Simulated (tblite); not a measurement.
## CH₆SSi: geometry relaxation

- system: CH₆SSi, SMILES C[SiH2]S
- method: IPEA1-xTB, R-SCC, ddCPCM solvent (tblite 0.8.0)

The geometry comes from this level: GFN2-xTB.

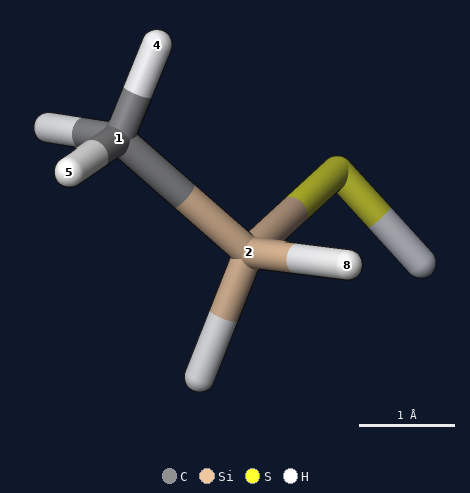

**Figure 1.** The structure as given in the input (stick view, seen at a tilt; atoms are numbered from 1 in the order of the input).

## Input file (script.py)
```python
import json
import numpy as np
from ase.io import read
from tblite.ase import TBLite
from ase.units import Debye
from ase.optimize import LBFGS

atoms = read("input.xyz")
start = atoms.get_positions()

atoms.calc = TBLite(
    method="IPEA1-xTB",
    charge=0,
    multiplicity=1,
    solvation=("ddX", 7.58, "cpcm"),
    verbosity=0,
)
opt = LBFGS(atoms, trajectory="opt.traj", logfile="-")
done = opt.run(fmax=0.5, steps=400)
print("converged:", done, "after", opt.nsteps, "steps")
print(f"E: {atoms.get_potential_energy():.6f} eV")
print(f"Dipole: {np.linalg.norm(atoms.get_dipole_moment()) / Debye:.4f} D")
print("Charges:", np.round(atoms.get_charges(), 4))
print("Final positions (angstrom):")
for a in atoms:
    print(f"{a.symbol:<2} {a.x:12.6f} {a.y:12.6f} {a.z:12.6f}")
print(f"largest displacement {np.linalg.norm(atoms.positions - start, axis=1).max():.4f} angstrom")
json.dump(dict(energy=atoms.get_potential_energy(), forces=atoms.get_forces().tolist(), dipole=atoms.get_dipole_moment().tolist(), charges=atoms.get_charges().tolist(),
               symbols=atoms.get_chemical_symbols(), start=start.tolist(), final=atoms.positions.tolist(), success=bool(done)), open("results.json", "w"))
```

## File input.xyz
```
9

C     -0.720050     0.813920    -0.808280
Si     0.500060    -0.402040    -0.035870
S     -0.041700    -0.543900     2.047360
H     -1.744620     0.469760    -0.694490
H     -0.523740     0.936420    -1.868960
H     -0.649430     1.792040    -0.339790
H      1.879410     0.075150    -0.090480
H      0.389780    -1.744970    -0.599910
H      0.910280    -1.396390     2.390410
```

Command:
```bash
python script.py
```

## The program's output
```
Step     Time          Energy          fmax
LBFGS:    0 19:28:46     -313.047262        1.607524
LBFGS:    1 19:28:46     -313.132009        0.950840
LBFGS:    2 19:28:46     -313.165857        0.220870
converged: True after 2 steps
E: -313.165857 eV
Dipole: 0.8283 D
Charges: [-0.1125  0.1311 -0.1966  0.0452  0.0401  0.045  -0.0584 -0.0586  0.1647]
Final positions (angstrom):
C     -0.702436     0.796872    -0.798878
Si     0.509804    -0.423519     0.011684
S     -0.022131    -0.547760     2.005814
H     -1.754019     0.473429    -0.698547
H     -0.530899     0.944850    -1.878556
H     -0.654040     1.801678    -0.342160
H      1.856949     0.065530    -0.095828
H      0.394942    -1.720790    -0.595954
H      0.901820    -1.390301     2.392415
largest displacement 0.0531 angstrom
```

## Trajectory as extended XYZ (Å, eV, eV/Å), 3 frames, from step=0 to step=2
```
9
Properties=species:S:1:pos:R:3:forces:R:3 step=0 energy=-313.04726
C    -0.7200    0.8139   -0.8083    0.7355  -0.7061   0.3710
Si    0.5001   -0.4020   -0.0359    0.2666  -0.6323   1.4537
S    -0.0417   -0.5439    2.0474    0.6560  -0.1666  -1.2691
H    -1.7446    0.4698   -0.6945   -0.5486   0.0210  -0.0851
H    -0.5237    0.9364   -1.8690   -0.1658   0.2803  -0.5396
H    -0.6494    1.7920   -0.3398   -0.1217   0.5410   0.0562
H     1.8794    0.0751   -0.0905   -0.6412  -0.2560  -0.1244
H     0.3898   -1.7450   -0.5999    0.1229   0.6798   0.1341
H     0.9103   -1.3964    2.3904   -0.3038   0.2389   0.0032
9
Properties=species:S:1:pos:R:3:forces:R:3 step=1 energy=-313.13201
C    -0.7095    0.8038   -0.8030    0.1915  -0.1890   0.1155
Si    0.5039   -0.4111   -0.0151    0.1919  -0.3957   0.8430
S    -0.0323   -0.5463    2.0292    0.3115  -0.0387  -0.7371
H    -1.7525    0.4701   -0.6957   -0.0066   0.1209  -0.0958
H    -0.5261    0.9404   -1.8767   -0.1594   0.1356  -0.0193
H    -0.6512    1.7998   -0.3390   -0.0935   0.0200  -0.1208
H     1.8702    0.0715   -0.0923   -0.4260  -0.1938  -0.1187
H     0.3915   -1.7353   -0.5980    0.1129   0.4650   0.0621
H     0.9059   -1.3930    2.3905   -0.1223   0.0756   0.0711
9
Properties=species:S:1:pos:R:3:forces:R:3 step=2 energy=-313.16586
C    -0.7024    0.7969   -0.7989    0.0204  -0.0208   0.0158
Si    0.5098   -0.4235    0.0117    0.0130   0.0407  -0.1790
S    -0.0221   -0.5478    2.0058   -0.0675   0.0063   0.1962
H    -1.7540    0.4734   -0.6986    0.1703   0.0957  -0.0581
H    -0.5309    0.9448   -1.8786   -0.0837   0.0136   0.2039
H    -0.6540    1.8017   -0.3422   -0.0398  -0.1564  -0.1241
H     1.8570    0.0655   -0.0958   -0.0956  -0.0887  -0.1200
H     0.3949   -1.7208   -0.5959    0.0916   0.1395  -0.0596
H     0.9018   -1.3903    2.3924   -0.0086  -0.0299   0.1249
```

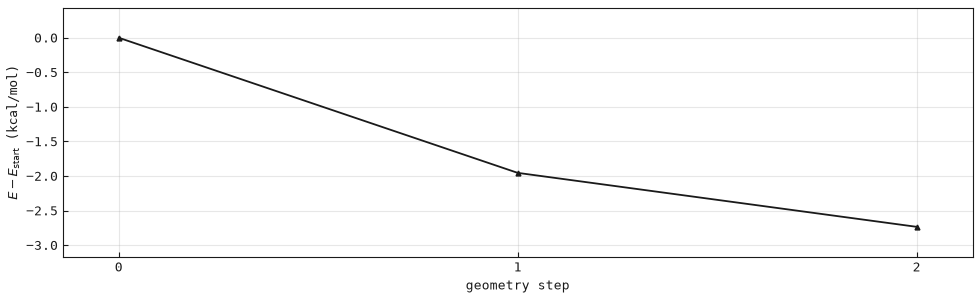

**Figure 2.** Progress of the relaxation, step by step (steps are counted from 0).

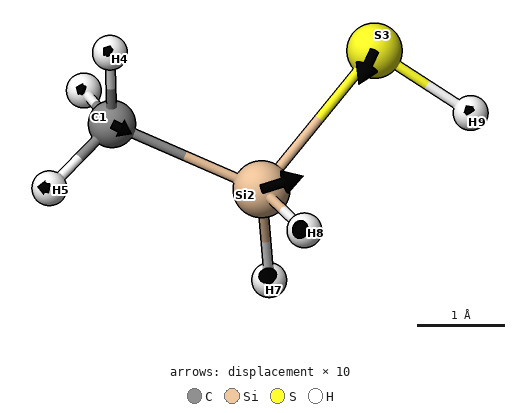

**Figure 3.** The starting structure with the displacements as black arrows, magnified 10 times (ball-and-stick view, seen at a tilt). The two geometries are laid on each other by the best rigid fit. The largest move after the best rigid fit is that of Si2, 0.053 Å. Largest moves by element: Si 0.053 Å, S 0.046 Å, C 0.026 Å, H 0.025 Å. Distances before and after: Si2–S3 2.157 → 2.068 Å, Si2–H7 1.461 → 1.437 Å, C1–H4 1.087 → 1.105 Å, S3–H9 1.323 → 1.309 Å. Among the angles that change: Si2–C1–H5 110.8° → 113.8°, S3–Si2–H7 107.1° → 109.5°, C1–Si2–H7 112.6° → 110.3°. After 2 geometry steps the energy has fallen by 2.73 kcal/mol. The largest force component goes from 1.5 to 0.2 eV/Å. (Atoms are counted from 1 in the order of the input.)

## Summary

```tsv
quantity	value
outcome	converged
total energy	−11.508633 hartree
largest force	0.221 eV/Å
dipole moment	0.83 D
hardware	1 thread of Intel Xeon @ 2.50GHz (Skylake/Cascade Lake), 189 GiB of memory available, shared host
wall time	2.7 s
peak memory	0.093 GiB
```

Settings chosen away from the usual ones: fmax. These settings are looser than, or depart from, a standard set-up, so the numbers are not reference values for this system.
